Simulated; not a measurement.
# RbBi3: a closer look at a trial structure

The task, for RbBi3: compute bands, density of states and charges, tighten the relaxation, test it by its phonons and repeat the electronic structure at other levels of theory.

Computed with an electronic-structure code (DFT PBE, scalar-relativistic, plane waves, PAW, unless a step names another level, unless a step's input says otherwise).

1 further run of the same task is left out (set aside as unsound or not needed).

**1. The structure to begin with**

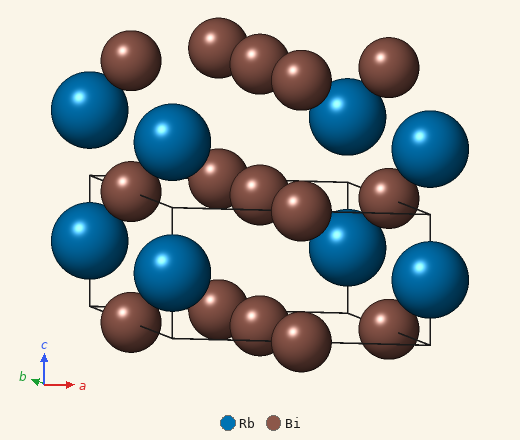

Start, viewed slightly off an axis; rubidium blue, bismuth brown. 1×1×2 cells are drawn. Atoms on the faces are drawn again on the opposite ones.

As a file:

```xyz
4
Lattice="6.8604 0.0000 0.0000 -3.4302 5.9413 0.0000 0.0000 0.0000 3.4370" Properties=species:S:1:pos:R:3 pbc="T T T"
Rb    0.0000    0.0000    1.7185
Bi    3.4302    0.0000    0.0000
Bi    1.7151    2.9706    0.0000
Bi   -1.7151    2.9706    0.0000
```

The cell was relaxed beforehand at this level, from a generated guess; it needn't be the stable form of this composition. At a tolerance of 0.05 Å it has space group P6/mmm (No. 191); it has 35.02 Å³/atom, an uncorrected energy of -0.17 eV/atom over the elements.

**2. Static run: bands, density of states and charges**

File input.yaml:

```yaml
crystal:
  lattice:
    - [6.8603933628, 0.0, 0.0]
    - [-3.4301966814, 5.9412749322, 0.0]
    - [0.0, 0.0, 3.437028]
  atoms:
    - { symbol: Rb, position: [0.0, 0.0, 0.5] }
    - { symbol: Bi, position: [0.5, 0.0, 0.0] }
    - { symbol: Bi, position: [0.5, 0.5, 0.0] }
    - { symbol: Bi, position: [0.0, 0.5, 0.0] }
basis:
  ecutwfc: 420
kpoints:
  mp_grid: { grid: [12, 12, 14] }
  band_path:
    path:
      - [[0.0, 0.0, 0.0], [0.5, 0.0, 0.0], [0.33333333, 0.33333333, 0.0], [0.0, 0.0, 0.0], [0.0, 0.0, 0.5], [0.5, 0.0, 0.5], [0.33333333, 0.33333333, 0.5], [0.0, 0.0, 0.5]]
      - [[0.5, 0.0, 0.5], [0.5, 0.0, 0.0]]
      - [[0.33333333, 0.33333333, 0.5], [0.33333333, 0.33333333, 0.0]]
    npoints: 14
hamiltonian:
  xc: pbe
scf:
  occupations: { method: gaussian, width: 0.1 }
  n_extra_bands: 10
output:
  forces: true
  stress: true
  eigenvalues: true
  populations: true
  dos: { projected: true, de: 0.02, nscf_kmesh: { grid: [15, 15, 17] } }
  bader: true
  write_density: true
  write_potential: true
  elf: true
  volumetric_format: npy
```

Started as:

```bash
$ dft run input.yaml --threads 1 --pin off --max-ram 3072MiB --backend cpu --events-out ev --progress --plain --runs-dir out
```

The program printed:

```text
Warning: RAYON_NUM_THREADS=1 ignored (pool sized by the plan → 1); use --threads N
scf.n_extra_bands = 10 over 27 filled bands (N_el = 54.0): the run solves 37 bands
Engine: dft, x86_64-unknown-linux-gnu
Pseudopotentials: kind: paw
Pseudopotential: Rb, paw, valence charge 9, recommended cutoff 420 eV (normal), Rb.paw
Pseudopotential: Bi, paw, valence charge 15, recommended cutoff 420 eV (normal), Bi.paw
Functional definition: PBE
  parameter kappa = 0.804
  parameter beta = 0.06672455060314922
  exchange = pbe_x(kappa = kappa, mu = beta*pi^2/3)
  correlation = pbe_c(beta = beta)
Crystal: 4 atoms, lattice volume = 140.091 Å³
Basis set: ecut = 420 eV, 2735 PW (Γ), exchange–correlation on 96×96×48 points (8 copies of the dense FFT grid, shifted against one another)
Bands: 37, of which v1, the nominal top of the filled ones, is band 27 counted from 1 (26 counted from 0)
Symmetry: 24 space group operations
Space group: P6/mmm (ITA 191), of the structure as read, at distance tolerance 5.2e-5 Å
k-points: 152 of 2016
Non-local potential: Rb, projectors of the file, l = 0: 3, l = 1: 2, l = 2: 2
Non-local potential: Bi, projectors of the file, l = 0: 2, l = 1: 2, l = 2: 2, l = 3: 2
PAW form: soft (Blöchl's): semilocal exchange-correlation on the pseudo side does not see the compensation charge
PAW one-centre angular grid: Rb, 110 points (default); XC on 64 Gauss nodes
PAW one-centre angular grid: Bi, 590 points (default); XC on 64 Gauss nodes
Initial density: superposition of atomic densities (neutral atoms: chi_scale 0, normalization atom), corrected by the library's trained network
Initial wavefunctions: pseudopotential atomic-orbital guess
Functional: x = pbe(κ = 0.804, μ = 0.2195149727645171), c = pbe(β = 0.06672455060314922)
SCF iter   1: F=—  HF=-40457.684275 eV  |F-HF|=—  |Δ(HF+E_count)|=         —  Δρ=1.55e-3  dr2=1.14e-2  ethr=1.77e-3  ⟨swp⟩=8.7  Hψ=28651  notcnv=0  defer=142
preconditioner: auto → Kerker (q_TF=auto, 2.327 Å⁻¹)  [metal: Δε(μ)=0.006 eV  Ē_g=11.013 eV  σ=0.100 eV  W_gap=0.03  n_scr=32 (ndim 8)  ℏωp=14.7 eV  f_vac=0.000  D(μ)=1.99/eV (n_scr^D=6)]
SCF iter   2: F=—  HF=-40457.681962 eV  |F-HF|=—  |Δ(HF+E_count)|=   2.31e-3  Δρ=1.02e-3  dr2=4.86e-3  ethr=2.11e-5  ⟨swp⟩=2.4  Hψ=9965  notcnv=0  defer=162
SCF iter   3: F=—  HF=-40457.681073 eV  |F-HF|=—  |Δ(HF+E_count)|=   8.89e-4  Δρ=5.65e-4  dr2=1.28e-3  ethr=9.01e-6  ⟨swp⟩=2.9  Hψ=8839  notcnv=0  defer=162
SCF iter   4: F=—  HF=-40457.680778 eV  |F-HF|=—  |Δ(HF+E_count)|=   2.94e-4  Δρ=3.70e-4  dr2=4.63e-4  ethr=2.37e-6  ⟨swp⟩=1.4  Hψ=5308  notcnv=0  defer=162
SCF iter   5: F=—  HF=-40457.680638 eV  |F-HF|=—  |Δ(HF+E_count)|=   1.41e-4  Δρ=1.17e-4  dr2=4.24e-5  ethr=8.57e-7  ⟨swp⟩=2.9  Hψ=9131  notcnv=0  defer=162
SCF iter   6: F=—  HF=-40457.680591 eV  |F-HF|=—  |Δ(HF+E_count)|=   4.68e-5  Δρ=3.26e-5  dr2=3.04e-6  ethr=7.86e-8  ⟨swp⟩=2.0  Hψ=6703  notcnv=0  defer=162
SCF iter   7: F=—  HF=-40457.680591 eV  |F-HF|=—  |Δ(HF+E_count)|=   1.28e-7  Δρ=1.43e-5  dr2=2.86e-7  ethr=5.62e-9  ⟨swp⟩=2.7  Hψ=9510  notcnv=0  defer=162
SCF iter   8: F=-40457.680591 eV  HF=-40457.680591 eV  |F-HF|=4.18e-8  |Δ(HF+E_count)|=   2.53e-8  Δρ=4.71e-6  dr2=4.78e-8  ethr=1.85e-10  ⟨swp⟩=15.7  Hψ=44126  notcnv=0
SCF 1 converged in 8 iterations: F = -40457.680591 eV  dr2 = 4.78e-8
NSCF: frozen V_eff on 129 k-points
NSCF: frozen V_eff on 243 k-points
SCF converged after 8 iterations
Free energy (F): -40457.680591 eV
Harris-Foulkes:  -40457.680591 eV  (|F-HF|=4.18e-8)
Internal energy: -40457.669383 eV  (E = F + TS)
E sigma→0 (E₀):  -40457.674987 eV
Entropy (-TS):   -0.011208 eV (-2.802 meV/atom)
Fermi energy:    9.017251 eV
--- Per-component energies (eV) ---
  E_band       = -394.942495
  E_kinetic    = 1099.470221
  E_local      = -5207.267032  (includes V_loc(G=0)·N_el)
  E_nonlocal   = 1851.212459
  E_hartree    = 1663.121089
  E_xc         = -584.035033
  E_vxc        = -569.240677  (∫ρ·V_xc dr)
  E_paw        = -34607.603737  (= ΣΔE_a)
  E_vpaw       = -895.345039  (= ΣTr[D̂ρ^β])
  E_aug_tail   = -0.001313  (compensation charges beyond the density's cutoff)
  E_ewald      = -4672.566036
  E_smearing   = -0.011208  (= −TS)
  E_closure    = 0.000000  (closes the sum)
  Σ components = -40457.680591   (vs F -40457.680591, Δ=0.00e0)
--- Forces (eV/Å), atoms counted from 1 ---
  atom   1  Rb     0.00000000     0.00000000     0.00000000
  atom   2  Bi    -0.00000000    -0.00000000     0.00000000
  atom   3  Bi    -0.00000000     0.00000000     0.00000000
  atom   4  Bi     0.00000000    -0.00000000     0.00000000
  max |Σ_I F_I| component: 3.21e-29 eV/Å
--- Stress (GPa, compression-positive) ---
       -0.000148       0.000000       0.000000
       -0.000000      -0.000148       0.000000
        0.000000       0.000000       0.004131
  P = ⅓ Tr σ = 0.0013 GPa (0.013 kbar)
--- Band table (eV; the first three rows and the last of 152) ---
  k-point 0: bands = ["-18.5256", "-13.7015", "-13.6416", "-13.6416", "-13.5597", "-13.5521", "-13.5339", "-13.5339", "-13.5050", "-13.5050", "-13.4889", "-13.4889", "-13.4661", "-13.4661", "-13.4517", "-13.4126", "-3.1855", "-2.7160", "-2.7160", "-2.1016", "-1.1821", "-1.1821", "4.5030", "6.2881", "6.2881", "10.7048", "11.0831", "11.6444", "12.4509", "12.4509", "13.6531", "13.6838", "13.6838", "13.7591", "13.7591", "15.5817", "17.0970"]
  k-point 1: bands = ["-18.5188", "-13.6967", "-13.6382", "-13.6382", "-13.5563", "-13.5551", "-13.5285", "-13.5285", "-13.5077", "-13.5077", "-13.4887", "-13.4887", "-13.4686", "-13.4686", "-13.4541", "-13.4124", "-3.1435", "-2.7040", "-2.7040", "-2.1648", "-1.1325", "-1.1325", "4.5573", "6.3232", "6.3232", "10.7826", "10.9197", "11.1420", "12.4940", "12.4940", "12.9014", "12.9014", "13.9880", "13.9880", "14.0396", "15.9468", "16.5688"]
  k-point 2: bands = ["-18.4995", "-13.6841", "-13.6299", "-13.6299", "-13.5637", "-13.5455", "-13.5151", "-13.5151", "-13.5120", "-13.5120", "-13.4880", "-13.4880", "-13.4757", "-13.4757", "-13.4610", "-13.4120", "-3.0345", "-2.6703", "-2.6703", "-2.3200", "-0.9869", "-0.9869", "4.7158", "6.4230", "6.4230", "9.4517", "11.2610", "11.3133", "11.5903", "11.5903", "12.6134", "12.6134", "14.1758", "14.1758", "14.5566", "15.7120", "15.7120"]
  k-point 151: bands = ["-18.3843", "-13.5804", "-13.5804", "-13.5794", "-13.5723", "-13.5723", "-13.5439", "-13.5303", "-13.5147", "-13.5147", "-13.4958", "-13.4958", "-13.4947", "-13.4240", "-13.4240", "-13.4058", "-3.4283", "-2.4795", "-2.4795", "-1.0295", "-1.0295", "0.1354", "5.8128", "5.8128", "6.8527", "8.0322", "8.0322", "8.3323", "10.3104", "10.3104", "11.9681", "12.6496", "13.1741", "13.1741", "13.5471", "13.5471", "15.4508"]
--- Löwdin populations: 4 sites ---
  site symbol       q [e]
     0     Rb      8.2874
     1     Bi     15.1842
     2     Bi     15.1842
     3     Bi     15.1842
  spilling = 0.002962 (of n_electrons = 54.000000)
--- Bader charges: 4 sites ---
  site symbol  charge [e]  shift [e]
     0     Rb      0.6674     0.0000
     1     Bi     -0.2225     0.0000
     2     Bi     -0.2225     0.0000
     3     Bi     -0.2225     0.0000
  estimated error of the sums over rays = 1.6e-4 e
```

Run time: 59 s. Hardware: 1 thread of AMD EPYC 9R45 (Zen 5), shared host; peak memory 1.1 GiB.

Per atom:

```tsv
atom	Löwdin electrons	Bader charge (e)	Bader volume (Å³)
Rb1	8.29	+0.67	25.7
Bi2	15.18	-0.22	38.1
Bi3	15.18	-0.22	38.1
Bi4	15.18	-0.22	38.1
```

The Löwdin counts miss 0.16 of the 54 electrons, which the atomic orbitals do not span, so they are no charges.

bands.tsv at the labelled points (eV, zero at the Fermi level; the bands nearest the Fermi level):

```
point  band 24  band 25  band 26  band 27  band 28  band 29  band 30  band 31
    Γ    -2.73    -2.73     1.69     2.07     2.63     3.43     3.43     4.64
    M    -1.59    -1.17    -1.05    -0.86     3.03     3.05     3.17     3.81
    K    -2.44    -2.44    -0.01    -0.01     1.40     3.37     3.37     3.44
    Γ    -2.73    -2.73     1.69     2.07     2.63     3.43     3.43     4.64
    A    -3.08    -2.11    -2.11    -1.96    -1.96     3.05     3.60     4.29
    L    -3.04    -2.03    -2.01    -0.31     0.19     0.63     0.65     2.92
    H    -3.20    -2.17    -0.98    -0.98    -0.69     1.29     1.29     2.95
    A    -3.08    -2.11    -2.11    -1.96    -1.96     3.05     3.60     4.29
    L    -3.04    -2.03    -2.01    -0.31     0.19     0.63     0.65     2.92
    M    -1.59    -1.17    -1.05    -0.86     3.03     3.05     3.17     3.81
    H    -3.20    -2.17    -0.98    -0.98    -0.69     1.29     1.29     2.95
    K    -2.44    -2.44    -0.01    -0.01     1.40     3.37     3.37     3.44
```

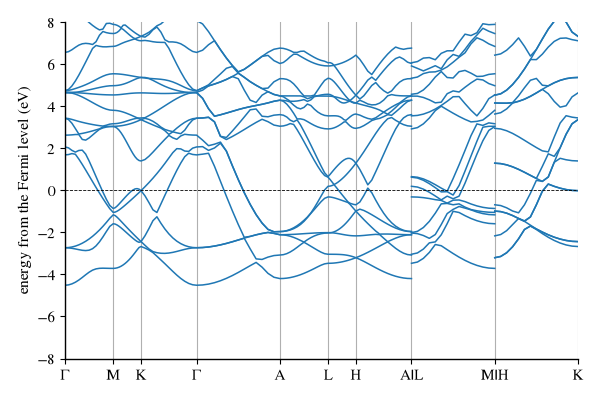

Bands along the path. Deeper bands lie below the window drawn.

States per cell in windows of 1 eV, from dos.tsv and pdos.tsv (zero at the Fermi level):

| from | to | total | Bi 6p |
| --- | --- | --- | --- |
| -8 | -7 | 0.00 | 0.00 |
| -7 | -6 | 0.00 | 0.00 |
| -6 | -5 | 0.00 | 0.00 |
| -5 | -4 | 0.12 | 0.11 |
| -4 | -3 | 1.37 | 1.29 |
| -3 | -2 | 3.03 | 2.81 |
| -2 | -1 | 3.11 | 2.88 |
| -1 | 0 | 2.30 | 2.10 |
| 0 | 1 | 1.92 | 1.73 |
| 1 | 2 | 1.81 | 1.59 |
| 2 | 3 | 2.07 | 1.70 |
| 3 | 4 | 3.48 | 1.79 |
| 4 | 5 | 3.05 | 0.67 |

The solved bands begin to run out at 5.5 eV, so nothing above is shown.

A further 44 or so states lie below the table's range.

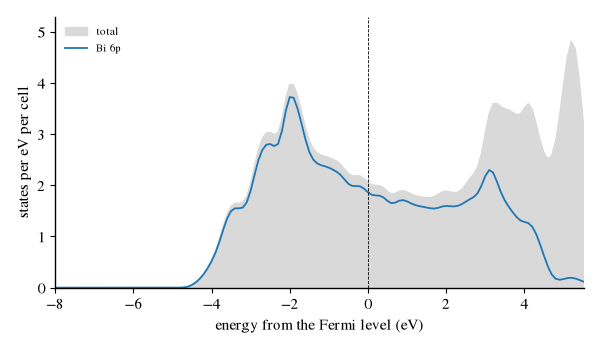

Total and projected density of states, smoothed over about 0.40 eV.

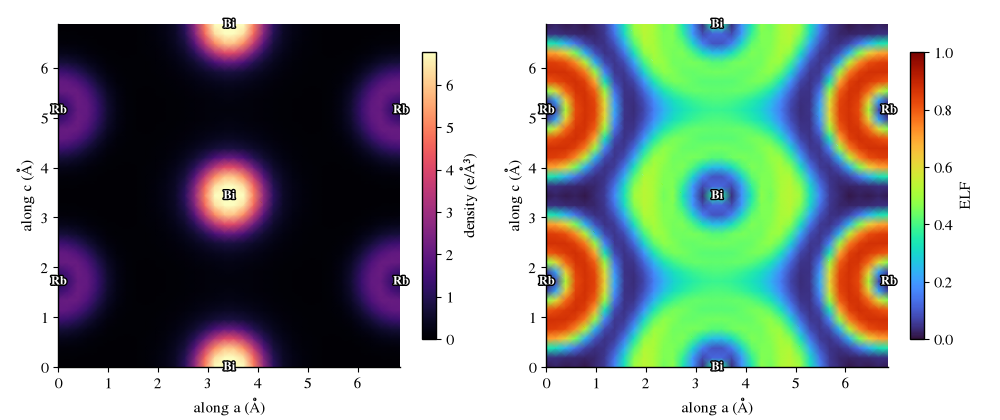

Density (left) and ELF (right) in a lattice plane of the grid's cell (edges 6.86 and 3.44 Å, at 0.000 of the third edge), which holds Rb and Bi. Only atoms in the plane are labelled; the density scale stops at 6.77 e/Å³. Both are smooth fields of the valence electrons: close to the nuclei they are not physical.

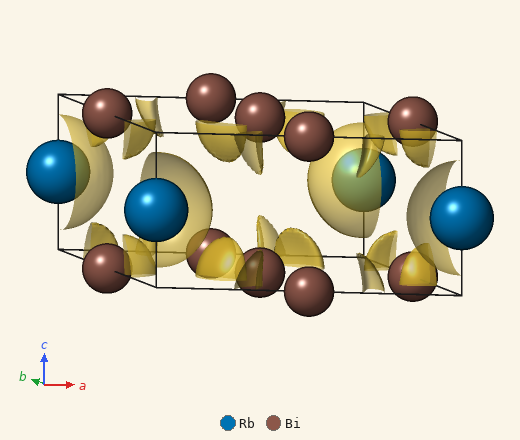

Surface of ELF = 0.48, drawn in one cell.

Outside the cores ELF peaks at 0.54 beside Bi, off the lines to its neighbours, 1.5 Å from Bi.

**3. A stricter relaxation, on the response runs' mesh and smearing**

File input.yaml:

```yaml
crystal:
  lattice:
    - [6.8603933628, 0.0, 0.0]
    - [-3.4301966814, 5.9412749322, 0.0]
    - [0.0, 0.0, 3.437028]
  atoms:
    - { symbol: Rb, position: [0.0, 0.0, 0.5] }
    - { symbol: Bi, position: [0.5, 0.0, 0.0] }
    - { symbol: Bi, position: [0.5, 0.5, 0.0] }
    - { symbol: Bi, position: [0.0, 0.5, 0.0] }
basis:
  ecutwfc: 420
kpoints:
  mp_grid: { grid: [12, 12, 14] }
hamiltonian:
  xc: pbe
scf:
  occupations: { method: fermi_dirac, width: 0.15 }
output:
  forces: true
  stress: true
  eigenvalues: true
  write_density: true
  write_potential: true
  elf: true
  volumetric_format: npy
relax:
  adjacent_minimum: "off"
  f_tol: 0.001
  max_steps: 60
  cell: { stress_tol: 0.01 }
```

Started as:

```bash
$ dft run input.yaml --threads 1 --pin off --max-ram 3072MiB --backend cpu --events-out ev --progress --plain --runs-dir out
```

The program printed, cut to the lines that bear on the results:

```text
Warning: RAYON_NUM_THREADS=1 ignored (pool sized by the plan → 1); use --threads N
band count auto-derived: 34 (N_el = 54.0; filled up to band 27; 33 by the electrons, moments and atoms)
[...]
Pseudopotentials: kind: paw
Pseudopotential: Rb, paw, valence charge 9, recommended cutoff 420 eV (normal), Rb.paw
Pseudopotential: Bi, paw, valence charge 15, recommended cutoff 420 eV (normal), Bi.paw
Functional definition: PBE
[...]
Crystal: 4 atoms, lattice volume = 140.091 Å³
Basis set: ecut = 420 eV, 2735 PW (Γ), exchange–correlation on 96×96×48 points (8 copies of the dense FFT grid, shifted against one another)
Bands: 34, of which v1, the nominal top of the filled ones, is band 27 counted from 1 (26 counted from 0)
Symmetry: 24 space group operations
Space group: P6/mmm (ITA 191), of the structure as read, at distance tolerance 5.2e-5 Å
k-points: 152 of 2016
[...]
  atom   3  Bi    -0.00000000    -0.00000000     0.00000000
  atom   4  Bi     0.00000000     0.00000000     0.00000000
[...]
--- Stress (GPa, compression-positive) ---
        0.006596       0.000000       0.000000
       -0.000000       0.006596       0.000000
        0.000000       0.000000      -0.008467
  P = ⅓ Tr σ = 0.0016 GPa (0.016 kbar)
--- Band table (eV; the first three rows and the last of 152) ---
[...]
--- Relaxed structure (2 steps of the walk, 2 accepted, 1 SCFs on fresh bases) ---
  F+E_penalty+E_count = -40457.75254527 eV   max|allowed force component| = 3.787e-29 eV/Å   (the final SCF, on the basis selected at the relaxed cell)
  cell:  # Å, volume = 140.3435 Å³
    - [6.867450121354601, 0.0, 0.0]
    - [-3.4337250606773004, 5.947386264315609, 0.0]
    - [0.0, 0.0, 3.4361382033398717]
  atoms:
    - { symbol: Rb, position: [-6.144442539124095e-37, -1.6883388231545857e-37, 0.4999999999999999] }
    - { symbol: Bi, position: [0.5, -1.6883388231545857e-37, 0.0] }
    - { symbol: Bi, position: [0.5, 0.49999999999999994, 0.0] }
    - { symbol: Bi, position: [-2.7755575615628914e-17, 0.49999999999999994, 0.0] }
```

Run time: 52 s. Hardware: 1 thread of AMD EPYC 9R45 (Zen 5), shared host; peak memory 0.81 GiB.

Relaxation path:

| step | energy from step 1 (eV/cell) | largest force component (eV/Å) | pressure (GPa) | volume (Å³) |
| --- | --- | --- | --- | --- |
| 1 | 0.0000 | 0.0000 | 0.07 | 140.09 |
| 2 | -0.0001 | 0.0000 | 0.00 | 140.34 |
| 3 | -0.0001 | 0.0000 | 0.00 | 140.34 |

Step 1 is the start. Step 3 repeats the geometry before it on a plane-wave basis chosen anew for that cell, so its energy need not be comparable with the rows above.

|  | before | after | change |
| --- | --- | --- | --- |
| a (Å) | 6.860 | 6.867 | +0.1 % |
| b (Å) | 6.860 | 6.867 | +0.1 % |
| c (Å) | 3.437 | 3.436 | 0.0 % |
| volume (Å³/atom) | 35.02 | 35.09 | +0.2 % |
| shortest distance (Å) | 3.430 | 3.434 | +0.1 % |
| space group (0.01 Å) | P6/mmm | P6/mmm | same |

Forces and stress were held to the start's 24 operations: a distortion of lower symmetry was not tested.

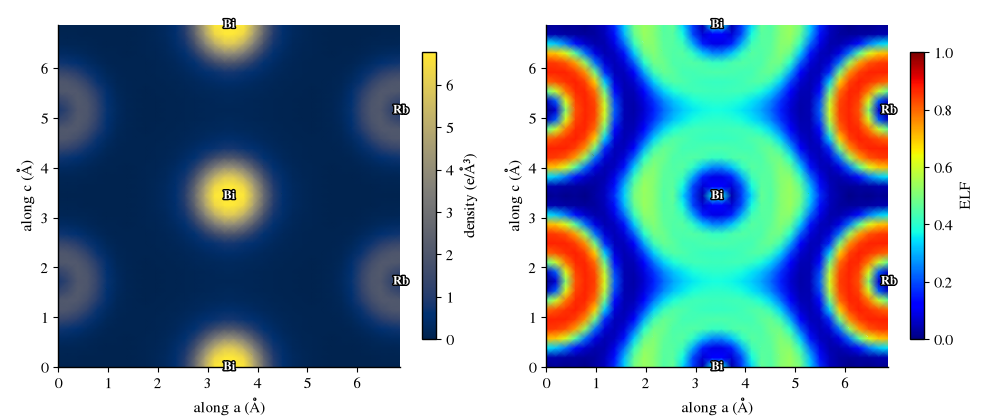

Density (left) and ELF (right) in a lattice plane of the grid's cell (edges 6.87 and 3.44 Å, at 1.000 of the third edge), which holds Rb and Bi. Only atoms in the plane are labelled; the density scale stops at 6.77 e/Å³. Both are smooth fields of the valence electrons: close to the nuclei they are not physical.

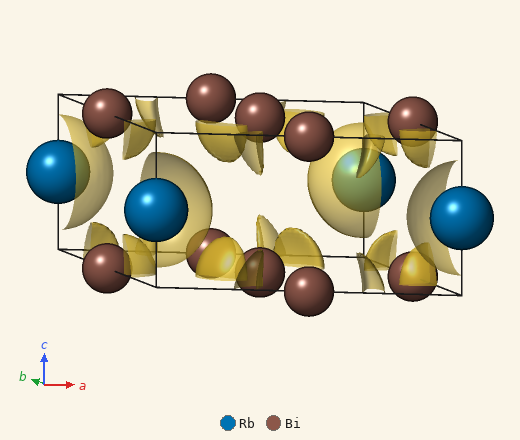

Surface of ELF = 0.48, drawn in one cell.

Outside the cores ELF peaks at 0.54 beside Bi, off the lines to its neighbours, 1.5 Å from Bi.

(Continued in part 2 of 2.)
